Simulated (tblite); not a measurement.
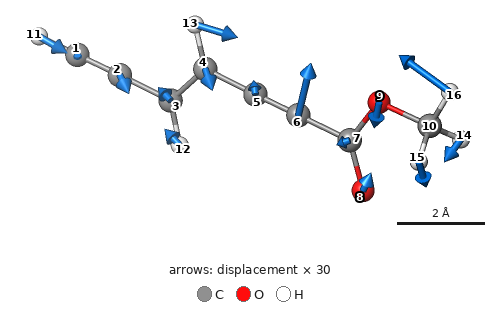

A relaxation of C$_{8}$H$_{6}$O$_{2}$. The starting structure is drawn; blue arrows show the displacements, 30 times their true length. The two geometries are superimposed by the best rigid fit.

A ball-and-stick model, seen at a tilt.

The calculation used tblite 0.8.0, GFN2-xTB geometry optimisation, gas phase. 

### What happened in the run?

The energy falls by 2.63 kcal/mol in 18 geometry steps. H16 moves most after the best rigid fit: 0.054 Å. Largest moves by element: H 0.054 Å, C 0.049 Å, O 0.025 Å. Among the contacts that change: C2–C3 1.435 → 1.403 Å, C1–H11 1.076 → 1.049 Å, C4–C5 1.423 → 1.399 Å, C1–C2 1.186 → 1.203 Å. Among the angles between lasting bonds that change: C5–C6–C7 179.5° → 175.9°, C6–C7–O8 121.3° → 124.5°, H14–C10–H15 111.1° → 108.7°.
